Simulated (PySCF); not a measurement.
# C₃H₉ClSn, SMILES `C[Sn](C)(C)Cl`: electronic structure

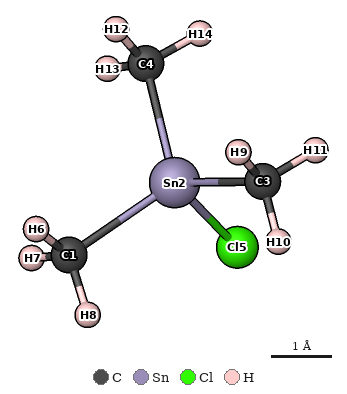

The molecule, with its atoms numbered as below. No frequency check shows the geometry to be a minimum.

Geometry (Å), atoms numbered from 1:

```
C1       0.8197    1.6507    1.3457
Sn2      0.2484   -0.0003    0.0009
C3       0.8122   -1.9921    0.7614
C4       0.8356    0.3362   -2.0970
Cl5     -2.0853    0.0036   -0.0086
H6       1.8988    1.7226    1.4117
H7       0.4201    2.5833    0.9651
H8       0.4009    1.4706    2.3362
H9       1.8910   -2.0854    0.8008
H10      0.4134   -2.1261    1.7576
H11      0.4091   -2.7572    0.1083
H12      1.9154    0.3519   -2.1850
H13      0.4396    1.2829   -2.4378
H14      0.4361   -0.4577   -2.7171
```

### 1. Bonding charge

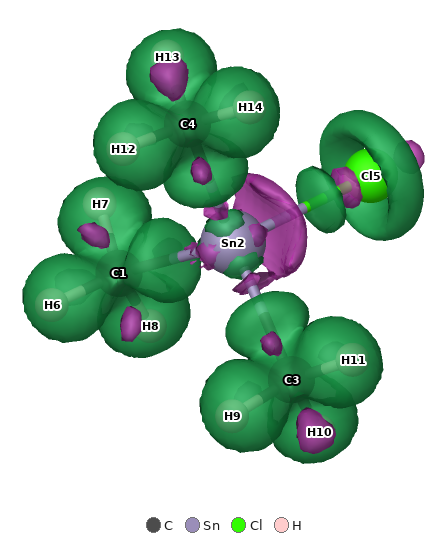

Deformation density (molecule less spherical, spin-averaged free atoms at the same positions), surfaces at ±0.06 e/Å³; green: gain, purple: loss.

Method: B3LYP/def2-SVPD; geometry: GFN2-xTB; program: PySCF. Core potentials replace the inner electrons of Sn; spin–orbit coupling isn't included.

**Describe the bonding that the map shows.**

C4–H13, C3–H10, C1–H7, C3–H11 and C4–H14: +0.67 e/Å³ at the bond critical point (bond length 1.08 Å). C1–H6, C3–H9 and C4–H12: +0.66 e/Å³ at the bond critical point (bond length 1.08 Å). C1–H8: +0.65 e/Å³ at the bond critical point (bond length 1.09 Å). Sn2–C4: +0.12 e/Å³ at the bond critical point (bond length 2.20 Å). C1–Sn2 and Sn2–C3: +0.12 e/Å³ at the bond critical point (bond length 2.21 Å). Sn2–Cl5: +0.01 e/Å³ at the bond critical point (bond length 2.33 Å). In all, 2.9 electrons gather in the regions of gain relative to the promolecule. A small or negative value marks a very polar bond, one between electron-rich atoms, whose free-atom densities already overlap strongly, a long bond to a heavier atom, or a closed-shell contact such as a hydrogen bond.

**Where do the Hirshfeld charges lie?**

The highest Hirshfeld charge is on Sn2 (+0.53 e), the lowest on Cl5 (−0.27 e).

```json
{"atom": "C1", "charge (e)": "−0.20"}
{"atom": "Sn2", "charge (e)": "+0.53"}
{"atom": "C3", "charge (e)": "−0.20"}
{"atom": "C4", "charge (e)": "−0.20"}
{"atom": "Cl5", "charge (e)": "−0.27"}
{"atom": "H6", "charge (e)": "+0.03"}
{"atom": "H7", "charge (e)": "+0.04"}
{"atom": "H8", "charge (e)": "+0.04"}
{"atom": "H9", "charge (e)": "+0.03"}
{"atom": "H10", "charge (e)": "+0.04"}
{"atom": "H11", "charge (e)": "+0.04"}
{"atom": "H12", "charge (e)": "+0.03"}
{"atom": "H13", "charge (e)": "+0.04"}
{"atom": "H14", "charge (e)": "+0.04"}
```

### 2. Bond critical points

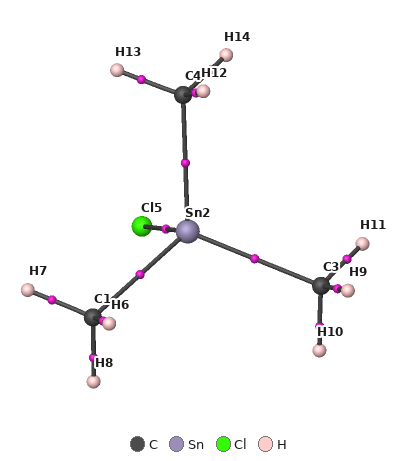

Molecular graph of the electron density (QTAIM): bond paths, bond critical points (magenta), ring points (cyan, if any); weak paths are dashed.

**How many critical points of each kind are there, and does the count close?**

14 nuclei, 13 bond, 0 ring and 0 cage critical points: 14 − 13 + 0 − 0 = 1, as the Poincaré–Hopf relation requires.

**What does the calculation give at each kind of bond critical point?**

```csv
bond,length (Å),ρ (a.u.),∇²ρ (a.u.),ε,H (a.u.)
C4–H13 (5 alike),1.081,0.278,−1.02,0.02,−0.303
C1–H6 (3 alike),1.084,0.276,−1.00,0.02,−0.299
C1–H8,1.090,0.273,−0.98,0.02,−0.292
Sn2–C4,2.204,0.094,+0.11,0.01,−0.035
C1–Sn2 (2 alike),2.205,0.094,+0.11,0.01,−0.035
Sn2–Cl5,2.334,0.079,+0.22,0.00,−0.018
```

**What kind of interaction is Sn2–Cl5?**

Polar or intermediate (positive Laplacian, negative energy density H): ρ = 0.079, ∇²ρ = +0.22, H = −0.018 a.u.

### 3. Local ionisation energy

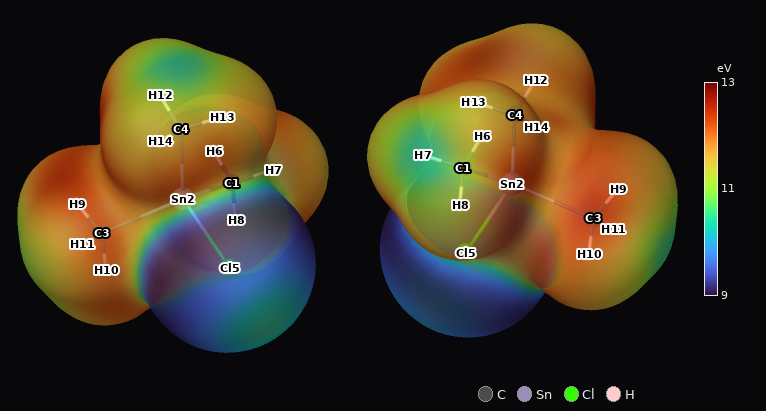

Average local ionisation energy on the surface of electron density 0.001 a.u. (back view left, front view right).

**Locate the minima of the map.**

The lowest value is 9.1 eV, 2.2 Å from Cl5, and at like points elsewhere. Further minima include 10.3 eV, near H7 (1.84 Å), H8 (1.96 Å), H6 (1.97 Å) and C1 (2.00 Å), and at like points elsewhere. For comparison, the highest occupied orbital lies at −7.7 eV.

### 4. In an electric field

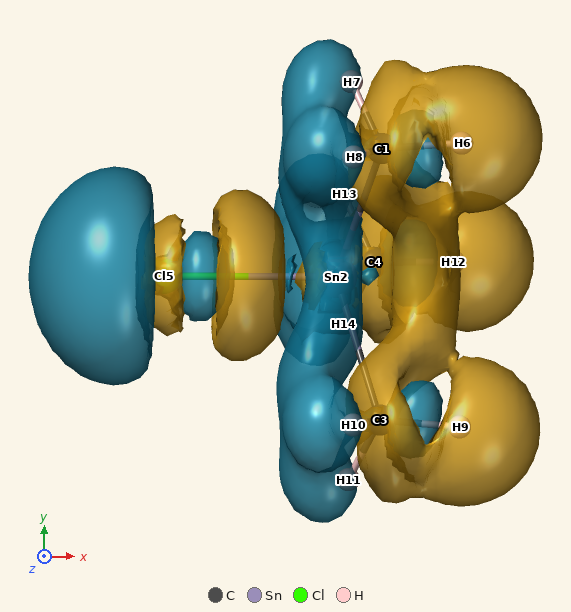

Change of the electron density in a uniform field of 0.21 V/Å, surfaces at ±0.001 e/Å³ (yellow: gain, teal: loss).

Level of theory: B3LYP/def2-SVPD (PySCF), at a geometry from GFN2-xTB. Core potentials replace the inner electrons of Sn; spin–orbit coupling isn't included.

The field was applied in both directions; the picture shows the one opposite to the script's first.

**Along which Cartesian direction does the field point?**

Along −x: electrons gather on the +x side, against the field.

**What dipole is induced, and what polarisability does it imply?**

The induced dipole is 0.95 D (along the field); α along this axis, from the fields in both directions, is 93 bohr³ (13.8 Å³).

The PySCF runs shown took 22 s and 44 s on 1 thread of Intel(R) Xeon(R) 6975P-C (Granite Rapids) (shared host).
